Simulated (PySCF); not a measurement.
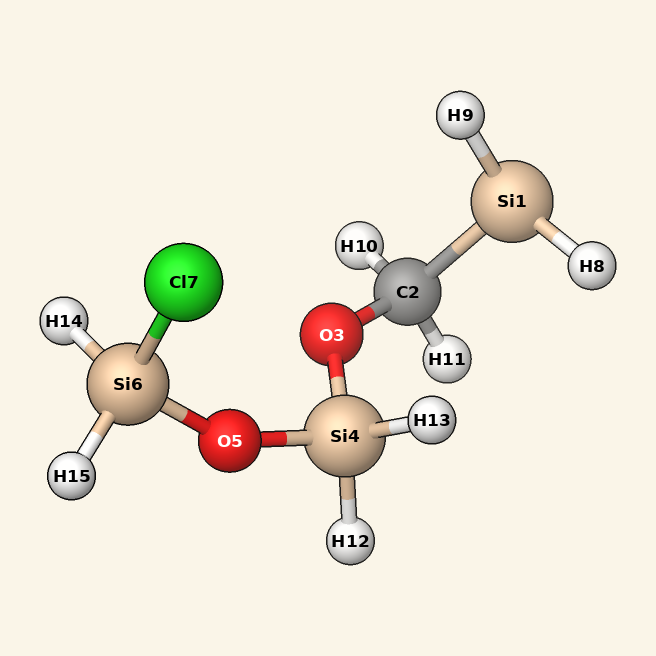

State: neutral, doublet. The computed structure is the end point of a GFN2-xTB optimisation. No frequency run is at hand to confirm it as a minimum. Level of theory: UKS B3LYP, pcH-1 on C Cl H O Si, non-relativistic (PySCF 2.14.0). Fermi-contact and spin-dipolar terms alone, no spin-orbit part.

Which nucleus has the largest dipolar (anisotropic) hyperfine coupling?

29Si at Si1: principal values −181.3, 90.5, 90.8 MHz.

List the isotropic and dipolar parts for the nuclei with the largest dipolar parts, one of each equivalent set.

```csv
atom,isotope,a_iso (MHz),dipolar part (MHz)
Si1,29Si,−375.3,"−181.3, 90.5, 90.8"
O3,17O,−28.2,"−15.3, 7.4, 8.0"
H8,1H,20.6,"−10.5, 1.6, 8.9"
H9,1H,21.0,"−10.3, 1.7, 8.6"
H10,1H,−0.7,"−4.5, −1.9, 6.4"
H11,1H,−2.4,"−4.0, −1.8, 5.9"
C2,13C,38.8,"−2.4, −2.0, 4.5"
H13,1H,0.1,"−1.7, −1.1, 2.8"
```

The geometry is semi-empirical. Around Si such bond lengths and angles can be off by a tenth of an ångström or more and by several degrees, and values that hang on the shape move with them.

Timing: the PySCF run behind this (15 atoms in its input) took 2.2 min of wall time on one thread of Arm Neoverse V1, with a peak memory of 1 GiB. The host was shared with other jobs.
